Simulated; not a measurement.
Run report: BNH3F2, molecular dynamics (part 1 of 4)

BNH3F2, multiplicity 2, computed with UKS PBE-D4/cc-pVDZ.

It belongs to a series of runs on one base structure; here: dynamics from the highest image of the converged band.

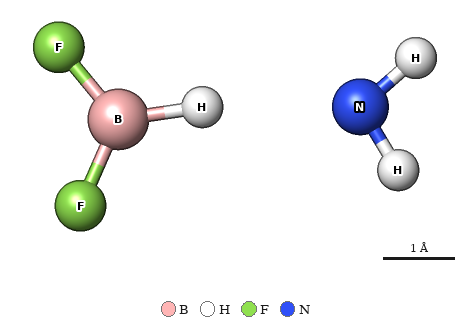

*The structure as given in the input (ball-and-stick view, seen at a tilt).*

Bond lengths as drawn: B–F 1.34 Å, B–H 1.21 Å and H–N 1.05 Å.

### Summary

```tsv
quantity	value
outcome	finished
mean temperature over the second half	59 K
trajectory	200 steps, 100 fs
ensemble	nve
temperature in the input	100.0 K
time step	0.5 fs
potential energy (last step)	−7641.5515 eV
mean-field energy (last step)	−7641.4986 eV
⟨S²⟩ (last step)	0.753
largest force (length of the vector) (last step)	0.781 eV/Å
hardware	2 threads of AMD EPYC (Zen 3), 32 GiB of memory available, shared host
wall time	4.4 min (CPU time 8.4 min)
peak memory	0.15 GiB
```

So short a trajectory is not equilibrated.

### Input
```yaml
crystal:
  periodic: [false, false, false]
  atoms:
    - { symbol: B, position_ang: [0.088131, -0.087654, -0.374235] }
    - { symbol: H, position_ang: [0.282412, -0.288635, 0.800137] }
    - { symbol: F, position_ang: [1.063499, 0.354298, -1.179931] }
    - { symbol: F, position_ang: [-1.11293, -0.295163, -0.930916] }
    - { symbol: "N", position_ang: [-0.05833, 0.236608, 3.329895] }
    - { symbol: H, position_ang: [-0.889813, -0.183802, 3.811775] }
    - { symbol: H, position_ang: [0.627031, 0.264347, 4.123276] }
magnetization:
  spin_polarized: true
  initial_magnetization: 1
basis:
  gaussian: { orbitals: cc-pVDZ }
hamiltonian:
  xc: pbe
  dispersion: d4
md:
  timestep: 0.5
  n_steps: 200
  ensemble: nve
  temperature: 100.0
  initial_velocities: maxwell_boltzmann
  seed: 10135
```

Launch command:
```bash
dft run input.yaml --threads 2 --pin off --max-ram 3072MiB --backend cpu --events-out ev --progress --plain --runs-dir out
```

### What the program printed
```
Engine: dft, x86_64-unknown-linux-gnu
Functional definition: PBE
  parameter kappa = 0.804
  parameter beta = 0.06672455060314922
  exchange = pbe_x(kappa = kappa, mu = beta*pi^2/3)
  correlation = pbe_c(beta = beta)
798 factors; their error is unknown
mean field evaluation 1: about -7637.5877 eV, gradient 3.2e1 eV
mean field evaluation 2: about -7631.8665 eV, gradient 5.1e1 eV
mean field evaluation 4: about -7641.5520 eV, gradient 2.6e0 eV
mean field evaluation 8: about -7641.5355 eV, gradient 2.2e-2 eV
mean field -7641.53552630 eV, -280.8212509726 hartree, gradient 4.3e-5 eV, S^2 0.752624; 0 other end points of the search recorded, 0 dependent functions left out
the calculation of the forces begins
reference -7641.53556152 eV, -280.8212522670 hartree; 17, 16 occupied and 54, 55 virtual orbitals, 798 factors
md step     0: t =     0.00 fs  T =   100.0 K  F+E_penalty+E_count = -7641.58598494 eV  E_kin = 0.064630 eV  conserved = -7641.52135495 eV  (26 SCF iters)
these checks for a lower state are left out or cut short: starts, cluster_reference, orbital_swaps, neighbouring_geometries, increment
798 factors; their error is unknown
mean field evaluation 16: about -7641.5756 eV, gradient 2.9e-1 eV
mean field -7641.53495191 eV, -280.8212298643 hartree, gradient 2.3e-5 eV, S^2 0.752620; 0 other end points of the search recorded, 0 dependent functions left out
the calculation of the forces begins
reference -7641.53498714 eV, -280.8212311589 hartree; 17, 16 occupied and 54, 55 virtual orbitals, 798 factors
md step     1: t =     0.50 fs  T =    99.2 K  F+E_penalty+E_count = -7641.58544606 eV  E_kin = 0.064099 eV  conserved = -7641.52134711 eV  (33 SCF iters)
[... from here on the SCF iterations and repeated set-up lines of each step are left out, up to the last step ...]
md step     2: t =     1.00 fs  T =    96.7 K  F+E_penalty+E_count = -7641.58384963 eV  E_kin = 0.062525 eV  conserved = -7641.52132451 eV  (32 SCF iters)
md step     3: t =     1.50 fs  T =    93.2 K  F+E_penalty+E_count = -7641.58155156 eV  E_kin = 0.060258 eV  conserved = -7641.52129390 eV  (31 SCF iters)
md step     4: t =     2.00 fs  T =    89.4 K  F+E_penalty+E_count = -7641.57903243 eV  E_kin = 0.057768 eV  conserved = -7641.52126465 eV  (26 SCF iters)
md step     5: t =     2.50 fs  T =    85.9 K  F+E_penalty+E_count = -7641.57675087 eV  E_kin = 0.055505 eV  conserved = -7641.52124544 eV  (26 SCF iters)
md step     6: t =     3.00 fs  T =    83.2 K  F+E_penalty+E_count = -7641.57500955 eV  E_kin = 0.053769 eV  conserved = -7641.52124074 eV  (26 SCF iters)
md step     7: t =     3.50 fs  T =    81.4 K  F+E_penalty+E_count = -7641.57388473 eV  E_kin = 0.052635 eV  conserved = -7641.52124948 eV  (26 SCF iters)
md step     8: t =     4.00 fs  T =    80.4 K  F+E_penalty+E_count = -7641.57324226 eV  E_kin = 0.051976 eV  conserved = -7641.52126593 eV  (26 SCF iters)
md step     9: t =     4.50 fs  T =    79.8 K  F+E_penalty+E_count = -7641.57282572 eV  E_kin = 0.051543 eV  conserved = -7641.52128251 eV  (27 SCF iters)
md step    10: t =     5.00 fs  T =    79.0 K  F+E_penalty+E_count = -7641.57237420 eV  E_kin = 0.051081 eV  conserved = -7641.52129289 eV  (27 SCF iters)
md step    11: t =     5.50 fs  T =    78.0 K  F+E_penalty+E_count = -7641.57172210 eV  E_kin = 0.050428 eV  conserved = -7641.52129399 eV  (27 SCF iters)
md step    12: t =     6.00 fs  T =    76.7 K  F+E_penalty+E_count = -7641.57084916 eV  E_kin = 0.049563 eV  conserved = -7641.52128637 eV  (27 SCF iters)
md step    13: t =     6.50 fs  T =    75.2 K  F+E_penalty+E_count = -7641.56987297 eV  E_kin = 0.048600 eV  conserved = -7641.52127340 eV  (27 SCF iters)
md step    14: t =     7.00 fs  T =    73.9 K  F+E_penalty+E_count = -7641.56899700 eV  E_kin = 0.047737 eV  conserved = -7641.52125976 eV  (27 SCF iters)
md step    15: t =     7.50 fs  T =    73.0 K  F+E_penalty+E_count = -7641.56843661 eV  E_kin = 0.047187 eV  conserved = -7641.52124995 eV  (26 SCF iters)
md step    16: t =     8.00 fs  T =    72.9 K  F+E_penalty+E_count = -7641.56834703 eV  E_kin = 0.047100 eV  conserved = -7641.52124719 eV  (26 SCF iters)
md step    17: t =     8.50 fs  T =    73.5 K  F+E_penalty+E_count = -7641.56877251 eV  E_kin = 0.047520 eV  conserved = -7641.52125256 eV  (27 SCF iters)
md step    18: t =     9.00 fs  T =    74.8 K  F+E_penalty+E_count = -7641.56962933 eV  E_kin = 0.048365 eV  conserved = -7641.52126471 eV  (26 SCF iters)
md step    19: t =     9.50 fs  T =    76.5 K  F+E_penalty+E_count = -7641.57072757 eV  E_kin = 0.049447 eV  conserved = -7641.52128017 eV  (29 SCF iters)
md step    20: t =    10.00 fs  T =    78.2 K  F+E_penalty+E_count = -7641.57182612 eV  E_kin = 0.050532 eV  conserved = -7641.52129438 eV  (27 SCF iters)
md step    21: t =    10.50 fs  T =    79.5 K  F+E_penalty+E_count = -7641.57270473 eV  E_kin = 0.051402 eV  conserved = -7641.52130311 eV  (27 SCF iters)
md step    22: t =    11.00 fs  T =    80.3 K  F+E_penalty+E_count = -7641.57322827 eV  E_kin = 0.051924 eV  conserved = -7641.52130437 eV  (27 SCF iters)
md step    23: t =    11.50 fs  T =    80.6 K  F+E_penalty+E_count = -7641.57337723 eV  E_kin = 0.052078 eV  conserved = -7641.52129920 eV  (27 SCF iters)
md step    24: t =    12.00 fs  T =    80.4 K  F+E_penalty+E_count = -7641.57323085 eV  E_kin = 0.051940 eV  conserved = -7641.52129131 eV  (27 SCF iters)
md step    25: t =    12.50 fs  T =    79.9 K  F+E_penalty+E_count = -7641.57291024 eV  E_kin = 0.051625 eV  conserved = -7641.52128516 eV  (27 SCF iters)
md step    26: t =    13.00 fs  T =    79.3 K  F+E_penalty+E_count = -7641.57250984 eV  E_kin = 0.051226 eV  conserved = -7641.52128369 eV  (27 SCF iters)
md step    27: t =    13.50 fs  T =    78.5 K  F+E_penalty+E_count = -7641.57205297 eV  E_kin = 0.050766 eV  conserved = -7641.52128667 eV  (27 SCF iters)
md step    28: t =    14.00 fs  T =    77.7 K  F+E_penalty+E_count = -7641.57149471 eV  E_kin = 0.050204 eV  conserved = -7641.52129107 eV  (27 SCF iters)
md step    29: t =    14.50 fs  T =    76.6 K  F+E_penalty+E_count = -7641.57076837 eV  E_kin = 0.049476 eV  conserved = -7641.52129274 eV  (27 SCF iters)
md step    30: t =    15.00 fs  T =    75.1 K  F+E_penalty+E_count = -7641.56984901 eV  E_kin = 0.048560 eV  conserved = -7641.52128871 eV  (27 SCF iters)
md step    31: t =    15.50 fs  T =    73.5 K  F+E_penalty+E_count = -7641.56879929 eV  E_kin = 0.047521 eV  conserved = -7641.52127873 eV  (27 SCF iters)
md step    32: t =    16.00 fs  T =    72.0 K  F+E_penalty+E_count = -7641.56777403 eV  E_kin = 0.046509 eV  conserved = -7641.52126536 eV  (27 SCF iters)
md step    33: t =    16.50 fs  T =    70.8 K  F+E_penalty+E_count = -7641.56698083 eV  E_kin = 0.045728 eV  conserved = -7641.52125294 eV  (27 SCF iters)
md step    34: t =    17.00 fs  T =    70.2 K  F+E_penalty+E_count = -7641.56661272 eV  E_kin = 0.045367 eV  conserved = -7641.52124592 eV  (27 SCF iters)
md step    35: t =    17.50 fs  T =    70.4 K  F+E_penalty+E_count = -7641.56677886 eV  E_kin = 0.045532 eV  conserved = -7641.52124725 eV  (27 SCF iters)
md step    36: t =    18.00 fs  T =    71.5 K  F+E_penalty+E_count = -7641.56745804 eV  E_kin = 0.046201 eV  conserved = -7641.52125737 eV  (26 SCF iters)
md step    37: t =    18.50 fs  T =    73.1 K  F+E_penalty+E_count = -7641.56849158 eV  E_kin = 0.047218 eV  conserved = -7641.52127396 eV  (27 SCF iters)
md step    38: t =    19.00 fs  T =    74.8 K  F+E_penalty+E_count = -7641.56962021 eV  E_kin = 0.048328 eV  conserved = -7641.52129242 eV  (27 SCF iters)
md step    39: t =    19.50 fs  T =    76.2 K  F+E_penalty+E_count = -7641.57055661 eV  E_kin = 0.049250 eV  conserved = -7641.52130708 eV  (27 SCF iters)
md step    40: t =    20.00 fs  T =    77.0 K  F+E_penalty+E_count = -7641.57107466 eV  E_kin = 0.049762 eV  conserved = -7641.52131282 eV  (27 SCF iters)
md step    41: t =    20.50 fs  T =    77.0 K  F+E_penalty+E_count = -7641.57108912 eV  E_kin = 0.049782 eV  conserved = -7641.52130690 eV  (28 SCF iters)
md step    42: t =    21.00 fs  T =    76.4 K  F+E_penalty+E_count = -7641.57069704 eV  E_kin = 0.049407 eV  conserved = -7641.52129032 eV  (27 SCF iters)
md step    43: t =    21.50 fs  T =    75.6 K  F+E_penalty+E_count = -7641.57016055 eV  E_kin = 0.048892 eV  conserved = -7641.52126813 eV  (27 SCF iters)
md step    44: t =    22.00 fs  T =    75.2 K  F+E_penalty+E_count = -7641.56982678 eV  E_kin = 0.048579 eV  conserved = -7641.52124813 eV  (26 SCF iters)
md step    45: t =    22.50 fs  T =    75.5 K  F+E_penalty+E_count = -7641.57000607 eV  E_kin = 0.048768 eV  conserved = -7641.52123813 eV  (27 SCF iters)
md step    46: t =    23.00 fs  T =    76.8 K  F+E_penalty+E_count = -7641.57085085 eV  E_kin = 0.049608 eV  conserved = -7641.52124271 eV  (27 SCF iters)
md step    47: t =    23.50 fs  T =    78.9 K  F+E_penalty+E_count = -7641.57228542 eV  E_kin = 0.051024 eV  conserved = -7641.52126100 eV  (27 SCF iters)
md step    48: t =    24.00 fs  T =    81.6 K  F+E_penalty+E_count = -7641.57402036 eV  E_kin = 0.052734 eV  conserved = -7641.52128670 eV  (27 SCF iters)
md step    49: t =    24.50 fs  T =    84.1 K  F+E_penalty+E_count = -7641.57565023 eV  E_kin = 0.054340 eV  conserved = -7641.52131062 eV  (27 SCF iters)
md step    50: t =    25.00 fs  T =    85.8 K  F+E_penalty+E_count = -7641.57679654 eV  E_kin = 0.055472 eV  conserved = -7641.52132428 eV  (27 SCF iters)
md step    51: t =    25.50 fs  T =    86.5 K  F+E_penalty+E_count = -7641.57723966 eV  E_kin = 0.055916 eV  conserved = -7641.52132321 eV  (27 SCF iters)
md step    52: t =    26.00 fs  T =    86.2 K  F+E_penalty+E_count = -7641.57699033 eV  E_kin = 0.055682 eV  conserved = -7641.52130814 eV  (27 SCF iters)
md step    53: t =    26.50 fs  T =    85.1 K  F+E_penalty+E_count = -7641.57627999 eV  E_kin = 0.054996 eV  conserved = -7641.52128431 eV  (27 SCF iters)
md step    54: t =    27.00 fs  T =    83.9 K  F+E_penalty+E_count = -7641.57548006 eV  E_kin = 0.054221 eV  conserved = -7641.52125929 eV  (27 SCF iters)
md step    55: t =    27.50 fs  T =    83.2 K  F+E_penalty+E_count = -7641.57498299 eV  E_kin = 0.053742 eV  conserved = -7641.52124061 eV  (26 SCF iters)
md step    56: t =    28.00 fs  T =    83.3 K  F+E_penalty+E_count = -7641.57508421 eV  E_kin = 0.053851 eV  conserved = -7641.52123346 eV  (27 SCF iters)
md step    57: t =    28.50 fs  T =    84.6 K  F+E_penalty+E_count = -7641.57589915 eV  E_kin = 0.054660 eV  conserved = -7641.52123957 eV  (27 SCF iters)
md step    58: t =    29.00 fs  T =    86.8 K  F+E_penalty+E_count = -7641.57733513 eV  E_kin = 0.056078 eV  conserved = -7641.52125691 eV  (27 SCF iters)
md step    59: t =    29.50 fs  T =    89.5 K  F+E_penalty+E_count = -7641.57912266 eV  E_kin = 0.057842 eV  conserved = -7641.52128041 eV  (27 SCF iters)
md step    60: t =    30.00 fs  T =    92.2 K  F+E_penalty+E_count = -7641.58089573 eV  E_kin = 0.059592 eV  conserved = -7641.52130330 eV  (27 SCF iters)
md step    61: t =    30.50 fs  T =    94.4 K  F+E_penalty+E_count = -7641.58229816 eV  E_kin = 0.060979 eV  conserved = -7641.52131909 eV  (26 SCF iters)
md step    62: t =    31.00 fs  T =    95.6 K  F+E_penalty+E_count = -7641.58308542 eV  E_kin = 0.061762 eV  conserved = -7641.52132355 eV  (29 SCF iters)
md step    63: t =    31.50 fs  T =    95.7 K  F+E_penalty+E_count = -7641.58319016 eV  E_kin = 0.061874 eV  conserved = -7641.52131616 eV  (26 SCF iters)
md step    64: t =    32.00 fs  T =    95.0 K  F+E_penalty+E_count = -7641.58272907 eV  E_kin = 0.061429 eV  conserved = -7641.52130051 eV  (26 SCF iters)
md step    65: t =    32.50 fs  T =    93.9 K  F+E_penalty+E_count = -7641.58194742 eV  E_kin = 0.060665 eV  conserved = -7641.52128280 eV  (27 SCF iters)
md step    66: t =    33.00 fs  T =    92.6 K  F+E_penalty+E_count = -7641.58112216 eV  E_kin = 0.059853 eV  conserved = -7641.52126949 eV  (27 SCF iters)
md step    67: t =    33.50 fs  T =    91.6 K  F+E_penalty+E_count = -7641.58046168 eV  E_kin = 0.059197 eV  conserved = -7641.52126472 eV  (27 SCF iters)
md step    68: t =    34.00 fs  T =    90.9 K  F+E_penalty+E_count = -7641.58004186 eV  E_kin = 0.058773 eV  conserved = -7641.52126881 eV  (27 SCF iters)
md step    69: t =    34.50 fs  T =    90.5 K  F+E_penalty+E_count = -7641.57980027 eV  E_kin = 0.058522 eV  conserved = -7641.52127869 eV  (27 SCF iters)
md step    70: t =    35.00 fs  T =    90.2 K  F+E_penalty+E_count = -7641.57958367 eV  E_kin = 0.058294 eV  conserved = -7641.52128957 eV  (27 SCF iters)
md step    71: t =    35.50 fs  T =    89.6 K  F+E_penalty+E_count = -7641.57922221 eV  E_kin = 0.057925 eV  conserved = -7641.52129712 eV  (26 SCF iters)
md step    72: t =    36.00 fs  T =    88.7 K  F+E_penalty+E_count = -7641.57859770 eV  E_kin = 0.057299 eV  conserved = -7641.52129891 eV  (27 SCF iters)
md step    73: t =    36.50 fs  T =    87.2 K  F+E_penalty+E_count = -7641.57768241 eV  E_kin = 0.056388 eV  conserved = -7641.52129486 eV  (26 SCF iters)
md step    74: t =    37.00 fs  T =    85.5 K  F+E_penalty+E_count = -7641.57654077 eV  E_kin = 0.055254 eV  conserved = -7641.52128683 eV  (26 SCF iters)
md step    75: t =    37.50 fs  T =    83.6 K  F+E_penalty+E_count = -7641.57530083 eV  E_kin = 0.054023 eV  conserved = -7641.52127766 eV  (27 SCF iters)
md step    76: t =    38.00 fs  T =    81.8 K  F+E_penalty+E_count = -7641.57410984 eV  E_kin = 0.052840 eV  conserved = -7641.52127011 eV  (26 SCF iters)
md step    77: t =    38.50 fs  T =    80.2 K  F+E_penalty+E_count = -7641.57309052 eV  E_kin = 0.051825 eV  conserved = -7641.52126600 eV  (26 SCF iters)
md step    78: t =    39.00 fs  T =    79.0 K  F+E_penalty+E_count = -7641.57231137 eV  E_kin = 0.051045 eV  conserved = -7641.52126588 eV  (26 SCF iters)
md step    79: t =    39.50 fs  T =    78.2 K  F+E_penalty+E_count = -7641.57177868 eV  E_kin = 0.050510 eV  conserved = -7641.52126876 eV  (27 SCF iters)
md step    80: t =    40.00 fs  T =    77.6 K  F+E_penalty+E_count = -7641.57145213 eV  E_kin = 0.050180 eV  conserved = -7641.52127254 eV  (26 SCF iters)
md step    81: t =    40.50 fs  T =    77.4 K  F+E_penalty+E_count = -7641.57127764 eV  E_kin = 0.050003 eV  conserved = -7641.52127479 eV  (27 SCF iters)
md step    82: t =    41.00 fs  T =    77.3 K  F+E_penalty+E_count = -7641.57122474 eV  E_kin = 0.049951 eV  conserved = -7641.52127385 eV  (25 SCF iters)
md step    83: t =    41.50 fs  T =    77.4 K  F+E_penalty+E_count = -7641.57131101 eV  E_kin = 0.050041 eV  conserved = -7641.52126989 eV  (27 SCF iters)
md step    84: t =    42.00 fs  T =    77.9 K  F+E_penalty+E_count = -7641.57159827 eV  E_kin = 0.050333 eV  conserved = -7641.52126522 eV  (29 SCF iters)
md step    85: t =    42.50 fs  T =    78.7 K  F+E_penalty+E_count = -7641.57215591 eV  E_kin = 0.050892 eV  conserved = -7641.52126355 eV  (26 SCF iters)
md step    86: t =    43.00 fs  T =    80.0 K  F+E_penalty+E_count = -7641.57300337 eV  E_kin = 0.051735 eV  conserved = -7641.52126824 eV  (27 SCF iters)
md step    87: t =    43.50 fs  T =    81.7 K  F+E_penalty+E_count = -7641.57405983 eV  E_kin = 0.052780 eV  conserved = -7641.52128015 eV  (27 SCF iters)
md step    88: t =    44.00 fs  T =    83.3 K  F+E_penalty+E_count = -7641.57513247 eV  E_kin = 0.053836 eV  conserved = -7641.52129654 eV  (27 SCF iters)
md step    89: t =    44.50 fs  T =    84.6 K  F+E_penalty+E_count = -7641.57595982 eV  E_kin = 0.054648 eV  conserved = -7641.52131179 eV  (32 SCF iters)
md step    90: t =    45.00 fs  T =    85.1 K  F+E_penalty+E_count = -7641.57629907 eV  E_kin = 0.054979 eV  conserved = -7641.52131976 eV  (32 SCF iters)
md step    91: t =    45.50 fs  T =    84.6 K  F+E_penalty+E_count = -7641.57602109 eV  E_kin = 0.054704 eV  conserved = -7641.52131667 eV  (32 SCF iters)
md step    92: t =    46.00 fs  T =    83.3 K  F+E_penalty+E_count = -7641.57516960 eV  E_kin = 0.053867 eV  conserved = -7641.52130275 eV  (31 SCF iters)
md step    93: t =    46.50 fs  T =    81.5 K  F+E_penalty+E_count = -7641.57395694 eV  E_kin = 0.052674 eV  conserved = -7641.52128250 eV  (31 SCF iters)
md step    94: t =    47.00 fs  T =    79.6 K  F+E_penalty+E_count = -7641.57269592 eV  E_kin = 0.051433 eV  conserved = -7641.52126265 eV  (27 SCF iters)
md step    95: t =    47.50 fs  T =    78.1 K  F+E_penalty+E_count = -7641.57169560 eV  E_kin = 0.050446 eV  conserved = -7641.52124967 eV  (27 SCF iters)
md step    96: t =    48.00 fs  T =    77.2 K  F+E_penalty+E_count = -7641.57116011 eV  E_kin = 0.049913 eV  conserved = -7641.52124754 eV  (27 SCF iters)
md step    97: t =    48.50 fs  T =    77.2 K  F+E_penalty+E_count = -7641.57112578 eV  E_kin = 0.049869 eV  conserved = -7641.52125654 eV  (27 SCF iters)
md step    98: t =    49.00 fs  T =    77.6 K  F+E_penalty+E_count = -7641.57145506 eV  E_kin = 0.050182 eV  conserved = -7641.52127349 eV  (27 SCF iters)
md step    99: t =    49.50 fs  T =    78.3 K  F+E_penalty+E_count = -7641.57188588 eV  E_kin = 0.050593 eV  conserved = -7641.52129278 eV  (27 SCF iters)
md step   100: t =    50.00 fs  T =    78.6 K  F+E_penalty+E_count = -7641.57211902 eV  E_kin = 0.050811 eV  conserved = -7641.52130813 eV  (27 SCF iters)
md step   101: t =    50.50 fs  T =    78.3 K  F+E_penalty+E_count = -7641.57191701 eV  E_kin = 0.050603 eV  conserved = -7641.52131430 eV  (27 SCF iters)
md step   102: t =    51.00 fs  T =    77.2 K  F+E_penalty+E_count = -7641.57118621 eV  E_kin = 0.049878 eV  conserved = -7641.52130870 eV  (27 SCF iters)
md step   103: t =    51.50 fs  T =    75.4 K  F+E_penalty+E_count = -7641.57001739 eV  E_kin = 0.048725 eV  conserved = -7641.52129230 eV  (27 SCF iters)
md step   104: t =    52.00 fs  T =    73.3 K  F+E_penalty+E_count = -7641.56866976 eV  E_kin = 0.047400 eV  conserved = -7641.52126968 eV  (27 SCF iters)
```
